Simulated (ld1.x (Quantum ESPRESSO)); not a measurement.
**Pseudopotential generation for F: PAW, PBE**

Aim: build the potential from the settings below, then test how well it stands in for the atom: other configurations, scattering, ghost states and the plane-wave cutoff that it needs.

Method: ld1.x (Quantum ESPRESSO) 7.5, PBE, scalar-relativistic.

### 1 Settings

Typed settings, in words:

```json
{"element": "fluorine (F, Z = 9)", "type": "PAW", "frozen core": "[He]", "valence charge": "7", "reference configuration": "2s2 2p5", "partial waves": "2s (bound): rcut 0.60, rcutus 0.70 bohr; 2s channel at -0.55 Ry: rcut 0.60, rcutus 0.70 bohr; 2p (bound): rcut 1.75, rcutus 1.90 bohr; 2p channel at 1.8 Ry: rcut 1.75, rcutus 1.90 bohr; 3d channel at 0.45 Ry: rcut 1.15, rcutus 1.35 bohr; 3d channel at 0.9 Ry: rcut 1.15, rcutus 1.35 bohr", "local potential": "all-electron potential smoothed inside 0.60 bohr (lloc = -1)", "core correction": "Bessel-smoothed model core, default radius (core density twice the valence density)", "augmentation charge": "PSQ, inside the norm-conserving radii"}
```

An earlier all-electron run gives the scale for the radii.

All-electron outer shells of the reference configuration (PBE, scalar-relativistic, ld1.x):

```json
{"shell": "1s", "level (eV)": "-663.37", "outermost node (bohr)": "–", "outermost maximum (bohr)": "0.11"}
{"shell": "2s", "level (eV)": "-29.90", "outermost node (bohr)": "0.24", "outermost maximum (bohr)": "0.76"}
{"shell": "2p", "level (eV)": "-11.11", "outermost node (bohr)": "–", "outermost maximum (bohr)": "0.71"}
```

### 2 Generating the potential

The input, F.in:

```
 &input
   title='F', zed=9., rel=1, dft='PBE', iswitch=3,
   config='[He] 2s2 2p5 3d-2',
   nld=3, rlderiv=2.05, eminld=-4.0, emaxld=5.0, deld=0.02
 /
 &inputp
   pseudotype=3, lpaw=.true., tm=.true., lloc=-1, rcloc=0.60,
   nlcc=.true., new_core_ps=.true.,
   which_augfun='PSQ', rmatch_augfun_nc=.true.,
   file_pseudopw='F.UPF', file_wfcaegen='ae.wfc', file_wfcncgen='nc.wfc', file_beta='beta', file_chi='chi', file_wfcusgen='us.wfc'
 /
6
2S  1  0   2.00   0.00  0.60  0.70  0.0
2S  1  0   0.00  -0.55  0.60  0.70  0.0
2P  2  1   5.00   0.00  1.75  1.90  0.0
2P  2  1   0.00   1.80  1.75  1.90  0.0
3D  3  2  -2.00   0.45  1.15  1.35  0.0
3D  3  2  -2.00   0.90  1.15  1.35  0.0
 &test
   configts(1)='2s2 2p5'
 /
```

Run with:

```bash
$ ld1.x < F.in > F.out
```

The output, F.out (without the banner and most projector matrices):

```text
     Program LD1 v.7.5
     --------------------------- All-electron run ----------------------------

     F
     scalar relativistic calculation

     atomic number is  9.00
     dft =PBE   lsd =0 sic =0 latt =0  beta=0.20 tr2=1.0E-14
     Exchange-correlation= PBE
                           (   1   4   3   4   0   0   0)
     mesh =1105 r(mesh) =  99.76081 a.u. xmin = -7.00 dx = 0.01250
     1 Ry =  13.60569312 eV, c = 137.03599908

     n l     nl                  e(Ry)          e(Ha)          e(eV)
     1 0     1S 1( 2.00)       -48.7570       -24.3785      -663.3734
     2 0     2S 1( 2.00)        -2.1976        -1.0988       -29.8996
     2 1     2P 1( 5.00)        -0.8167        -0.4083       -11.1117

     final scf error:  6.3E-15 reached in  26 iterations

     Etot =    -199.489330 Ry,     -99.744665 Ha,   -2714.190600 eV

     Ekin =     199.322998 Ry,      99.661499 Ha,    2711.927538 eV
     Encl =    -477.724055 Ry,    -238.862027 Ha,   -6499.766885 eV
     Eh   =      99.339620 Ry,      49.669810 Ha,    1351.584389 eV
     Exc  =     -20.427893 Ry,     -10.213946 Ha,    -277.935642 eV

     normalization and overlap integrals

     s(1S/1S) =  1.000000  <r> =   0.1763  <r2> =    0.0420  r(max) =   0.1139
     s(2S/2S) =  1.000000  <r> =   1.0034  <r2> =    1.2282  r(max) =   0.7617
     s(2P/2P) =  1.000000  <r> =   1.1050  <r2> =    1.6384  r(max) =   0.7066

     ------------------------ End of All-electron run ------------------------

     --------------------- Generating PAW atomic setup --------------------

      Generating local potential from pseudized AE potential:
      Matching radius rcloc =   0.6000

      Local pseudo, rcloc= 0.593 Estimated cut-off energy=    67.90 Ry

      Computing core charge for nlcc:

       r > 0.28 : true rho core
      Core charge pseudized with two Bessel functions
      Integrated core pseudo-charge :   1.45
      Wfc-us  2S rcutus= 0.707  Estimated cut-off energy=    87.37 Ry
      Wfc-us  2S rcutus= 0.707  Estimated cut-off energy=    90.00 Ry
      Wfc-us  2P rcutus= 1.921  Estimated cut-off energy=    22.03 Ry
      Wfc-us  2P rcutus= 1.921  Estimated cut-off energy=    18.27 Ry
      Wfc-us  3D rcutus= 1.354  Estimated cut-off energy=    55.57 Ry
      Wfc-us  3D rcutus= 1.354  Estimated cut-off energy=    55.97 Ry

     Required augmentation: PSQ   radius:    1.900000

     Q pseudized with Bessel functions
     Expected ecutrho=     676.0731 due to l1=  0   l2=  2

     Estimated PAW energy =  -59.076593 Ryd

     The PAW screened D coefficients
     2.89474     2.82142     0.00000     0.00000     0.00000     0.00000
     2.82142     2.74995     0.00000     0.00000     0.00000     0.00000
     0.00000     0.00000    -0.82231    -0.09445     0.00000     0.00000
     0.00000     0.00000    -0.09445     0.34735     0.00000     0.00000
     0.00000     0.00000     0.00000     0.00000    -0.00396    -0.00433
     0.00000     0.00000     0.00000     0.00000    -0.00433    -0.00458

     The PAW descreened D coefficients (US)
     2.00282     1.93358     0.00000     0.00000     0.00000     0.00000
     1.93358     1.86455     0.00000     0.00000     0.00000     0.00000
     0.00000     0.00000     3.79434     2.72491     0.00000     0.00000
     0.00000     0.00000     2.72491     2.07599     0.00000     0.00000
     0.00000     0.00000     0.00000     0.00000     0.03136     0.03264
     0.00000     0.00000     0.00000     0.00000     0.03264     0.03416

     ------------------- End of pseudopotential generation -------------------

     [... the all-electron block is printed once more ...]


     Computing logarithmic derivative in   2.05761
     Computing logarithmic derivative in   2.05761
     Computing the partial wave expansion
     R is outside the sphere for l=    0 j= 0.00
     R is outside the sphere for l=    0 j= 0.00
     R is outside the sphere for l=    1 j= 0.00
     R is outside the sphere for l=    1 j= 0.00
     R is outside the sphere for l=    2 j= 0.00
     R is outside the sphere for l=    2 j= 0.00

     ---------------------- Testing the pseudopotential ----------------------

     F
     scalar relativistic calculation

     atomic number is  9.00   valence charge is  7.00
     dft = SLA  PW   PBX  PBC   lsd =0 sic =0 latt =0  beta=0.20 tr2=1.0E-14
     mesh =1105 r(mesh) =  99.76081 xmin = -7.00 dx = 0.01250

     n l     nl             e AE (Ry)        e PS (Ry)    De AE-PS (Ry)
     1 0     2S   1( 2.00)       -2.19758       -2.19764        0.00006
     2 1     2P   1( 5.00)       -0.81670       -0.81669       -0.00000

     eps = 1.2E-16  iter =  6

     Etot =    -199.489330 Ry,     -99.744665 Ha,   -2714.190600 eV
     Etotps =   -59.076715 Ry,     -29.538358 Ha,    -803.779659 eV

     Ekin =      50.391600 Ry,      25.195800 Ha,     685.612652 eV
     Encl =    -131.495768 Ry,     -65.747884 Ha,   -1789.091063 eV
     Ehrt =      42.455344 Ry,      21.227672 Ha,     577.634378 eV
     Ecxc =     -20.427892 Ry,     -10.213946 Ha,    -277.935626 eV
     (Ecc =      -5.689541 Ry,      -2.844770 Ha,     -77.410143 eV)

     ---------------------- End of pseudopotential test ----------------------
```

Wall time 1.1 s (1 thread of Neoverse-V2, shared host). This counts the later configuration tests of the new file too.

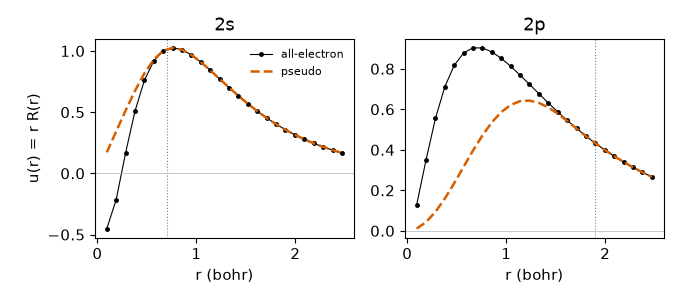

Bound waves of the atom and their pseudo partners (2s, 2p), with the matching radii dotted. The curves join 26 sampled radii.

### 3 Configuration tests

The input, F.test.in:

```
 &input
   title='F', zed=9., rel=1, dft='PBE', iswitch=2,
   config='[He] 2s2 2p5 3d-2'
 /
 &test
   file_pseudo='F.UPF', nconf=8,
   configts(1)='2s2 2p5',
   configts(2)='2s2 2p4',
   configts(3)='2s2 2p3',
   configts(4)='2s2 2p2',
   configts(5)='2s1 2p5',
   configts(6)='2s2 2p4.5',
   configts(7)='2s2 2p5.3',
   configts(8)='2s1 2p6'
 /
```

Run with:

```bash
$ ld1.x < F.test.in > F.test.out
```

F.test.out, the pseudopotential blocks:

```text
     ---------------------- Testing the pseudopotential ----------------------

     F
     scalar relativistic calculation

     atomic number is  9.00   valence charge is  7.00
     dft =SLA  PW   PBX  PBC   lsd =0 sic =0 latt =0  beta=0.20 tr2=1.0E-14
     mesh =1105 r(mesh) =  99.76081 xmin = -7.00 dx = 0.01250

     n l     nl             e AE (Ry)        e PS (Ry)    De AE-PS (Ry)
     1 0     2S   1( 2.00)       -2.19758       -2.19764        0.00006
     2 1     2P   1( 5.00)       -0.81670       -0.81669       -0.00000

     eps = 1.2E-16  iter =  6

     Etot =    -199.489330 Ry,     -99.744665 Ha,   -2714.190600 eV
     Etotps =   -59.076715 Ry,     -29.538358 Ha,    -803.779659 eV

     Ekin =      50.391600 Ry,      25.195800 Ha,     685.612652 eV
     Encl =    -131.495768 Ry,     -65.747884 Ha,   -1789.091063 eV
     Ehrt =      42.455344 Ry,      21.227672 Ha,     577.634378 eV
     Ecxc =     -20.427892 Ry,     -10.213946 Ha,    -277.935626 eV
     (Ecc =      -5.689541 Ry,      -2.844770 Ha,     -77.410143 eV)

     ---------------------- End of pseudopotential test ----------------------

     ---------------------- Testing the pseudopotential ----------------------

     F
     [...]
     n l     nl             e AE (Ry)        e PS (Ry)    De AE-PS (Ry)
     1 0     2S   1( 2.00)       -3.48292       -3.48227       -0.00065
     2 1     2P   1( 4.00)       -2.08065       -2.08131        0.00066

     eps = 5.8E-15  iter = 14

     Etot =    -198.064175 Ry,     -99.032088 Ha,   -2694.800384 eV
     Etotps =   -57.651375 Ry,     -28.825687 Ha,    -784.386915 eV
     dEtot_ae =       1.425155 Ry
     dEtot_ps =       1.425340 Ry,   Delta E=      -0.000186 Ry

     [...]
     ---------------------- End of pseudopotential test ----------------------

     ---------------------- Testing the pseudopotential ----------------------

     F
     [...]
     n l     nl             e AE (Ry)        e PS (Ry)    De AE-PS (Ry)
     1 0     2S   1( 2.00)       -4.99731       -5.00122        0.00391
     2 1     2P   1( 3.00)       -3.60167       -3.60637        0.00469

     eps = 8.1E-15  iter = 12

     Etot =    -195.242940 Ry,     -97.621470 Ha,   -2656.415526 eV
     Etotps =   -54.827575 Ry,     -27.413788 Ha,    -745.967161 eV
     dEtot_ae =       4.246390 Ry
     dEtot_ps =       4.249140 Ry,   Delta E=      -0.002751 Ry

     [...]
     ---------------------- End of pseudopotential test ----------------------

     ---------------------- Testing the pseudopotential ----------------------

     F
     [...]
     n l     nl             e AE (Ry)        e PS (Ry)    De AE-PS (Ry)
     1 0     2S   1( 2.00)       -6.70364       -6.71696        0.01333  !
     2 1     2P   1( 2.00)       -5.34782       -5.35530        0.00748  !

     eps = 2.5E-15  iter = 15

     Etot =    -190.786158 Ry,     -95.393079 Ha,   -2595.777923 eV
     Etotps =   -50.363892 Ry,     -25.181946 Ha,    -685.235660 eV
     dEtot_ae =       8.703171 Ry
     dEtot_ps =       8.712823 Ry,   Delta E=      -0.009652 Ry

     [...]
     ---------------------- End of pseudopotential test ----------------------

     ---------------------- Testing the pseudopotential ----------------------

     F
     [...]
     n l     nl             e AE (Ry)        e PS (Ry)    De AE-PS (Ry)
     1 0     2S   1( 1.00)       -3.49542       -3.49567        0.00024
     2 1     2P   1( 5.00)       -2.08974       -2.09040        0.00066

     eps = 1.6E-15  iter = 12

     Etot =    -196.660171 Ry,     -98.330085 Ha,   -2675.697932 eV
     Etotps =   -56.248699 Ry,     -28.124349 Ha,    -765.302536 eV
     dEtot_ae =       2.829159 Ry
     dEtot_ps =       2.828016 Ry,   Delta E=       0.001143 Ry

     [...]
     ---------------------- End of pseudopotential test ----------------------

     ---------------------- Testing the pseudopotential ----------------------

     F
     [...]
     n l     nl             e AE (Ry)        e PS (Ry)    De AE-PS (Ry)
     1 0     2S   1( 2.00)       -2.80814       -2.80732       -0.00082
     2 1     2P   1( 4.50)       -1.41356       -1.41354       -0.00001

     eps = 3.7E-15  iter = 13

     Etot =    -198.934914 Ry,     -99.467457 Ha,   -2706.647396 eV
     Etotps =   -58.522286 Ry,     -29.261143 Ha,    -796.236269 eV
     dEtot_ae =       0.554415 Ry
     dEtot_ps =       0.554429 Ry,   Delta E=      -0.000014 Ry

     [...]
     ---------------------- End of pseudopotential test ----------------------

     ---------------------- Testing the pseudopotential ----------------------

     F
     [...]
     n l     nl             e AE (Ry)        e PS (Ry)    De AE-PS (Ry)
     1 0     2S   1( 2.00)       -1.86725       -1.86794        0.00069
     2 1     2P   1( 5.30)       -0.49676       -0.49688        0.00012

     eps = 1.5E-15  iter = 15

     Etot =    -199.685554 Ry,     -99.842777 Ha,   -2716.860368 eV
     Etotps =   -59.272973 Ry,     -29.636487 Ha,    -806.449885 eV
     dEtot_ae =      -0.196224 Ry
     dEtot_ps =      -0.196258 Ry,   Delta E=       0.000034 Ry

     [...]
     ---------------------- End of pseudopotential test ----------------------

     ---------------------- Testing the pseudopotential ----------------------

     F
     [...]
     n l     nl             e AE (Ry)        e PS (Ry)    De AE-PS (Ry)
     1 0     2S   1( 1.00)       -2.23280       -2.23150       -0.00131
     2 1     2P   1( 6.00)       -0.84819       -0.84755       -0.00064

     eps = 3.1E-15  iter = 12

     Etot =    -198.106554 Ry,     -99.053277 Ha,   -2695.376983 eV
     Etotps =   -57.694915 Ry,     -28.847457 Ha,    -784.979307 eV
     dEtot_ae =       1.382775 Ry
     dEtot_ps =       1.381800 Ry,   Delta E=       0.000975 Ry

     [...]
     ---------------------- End of pseudopotential test ----------------------
```

Energies count from the reference configuration 2s2 2p5; the error is all-electron less pseudo.

| valence configuration | charge | ΔE all-electron (eV) | error AE − PS (meV) |
| --- | --- | --- | --- |
| 2s2 2p4 | +1 | 19.390 | -2.5 |
| 2s2 2p3 | +2 | 57.775 | -37 |
| 2s2 2p2 | +3 | 118.413 | -131 |
| 2s1 2p5 | +1 | 38.493 | +16 |
| 2s2 2p4.5 | +0.5 | 7.543 | -0.2 |
| 2s2 2p5.3 | -0.3 | -2.670 | +0.5 |
| 2s1 2p6 | 0 | 18.814 | +13 |

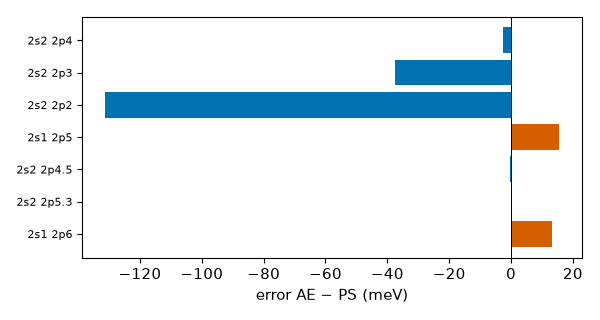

Error of the potential in each test configuration.

### 4 Scattering by logarithmic derivatives

Taken from the files of the generation run. The phase is arctan(r·u′/u) with u = r·R, unwrapped, with energies in Ry. A pole is an energy at which the radial function vanishes at the test radius. The pseudo phase is shifted by a multiple of π to meet the all-electron one at the reference energy. Levels narrower than the energy grid can be missing from the poles. Left out: d, where the overlap operator is not positive , so their phases aren't trusted. The last column is the largest difference on the grid between −1 and +1 Ry.

| channel | radius (bohr) | reference (Ry) | poles AE | poles PS | window around the reference with phases within 0.05 rad (Ry) | largest difference near zero (rad) |
| --- | --- | --- | --- | --- | --- | --- |
| s | 2.06 | -2.20 | -1.93 | -1.93 | the whole range | 0.000 |
| p | 2.06 | -0.82 | -0.46 | -0.46 | the whole range | 0.001 |

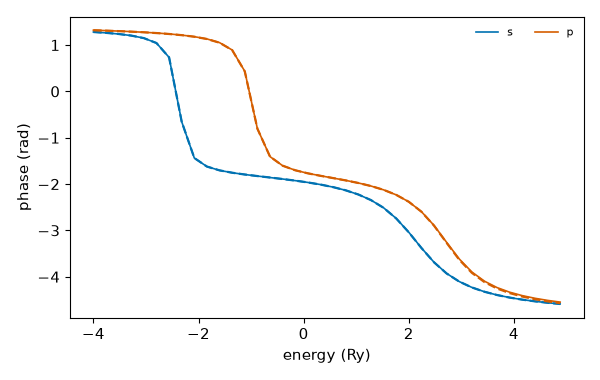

All-electron (solid) and pseudo (dashed) phases against energy.

### 5 Cutoff and ghost test in a Bessel basis

This step uses the generator's waves and projectors in a separate script. Basis: spherical Bessel functions vanishing at 20 bohr, q² up to the cutoff; potential fixed at the reference.

No cutoffs are read. The overlap operator is not positive in d (lowest eigenvalue -24.242), so the test is not defined there. The ghost test is not conclusive.

### 6 Outcome

| quantity | value |
| --- | --- |
| cutoffs | not determined |
| bound ghosts | not determined |
| largest test error (AE − PS) | -131 meV, for 2s2 2p2 |
| largest phase difference near zero energy, channels read | 0.001 rad |
| lowest eigenvalue of the overlap (Bessel basis) | -24.242 (d) |
| density cutoff estimated by the generator | 676 Ry |

In words: The overlap operator is not positive definite in d, so a plane-wave run would break down once the basis is large enough. By total energies transferability is fair for so large an energy: the largest error is 131 meV on 118.4 eV, for 2s2 2p2. That test lies far up in energy; among those under 40 eV, nearer to bonding, the largest error is 16 meV. No cutoffs are read. Ghosts could not be judged. Near zero energy the phases of the channels with partial waves that could be evaluated agree within 0.001 rad. These are tests on the free atom; a crystal test is still owed.
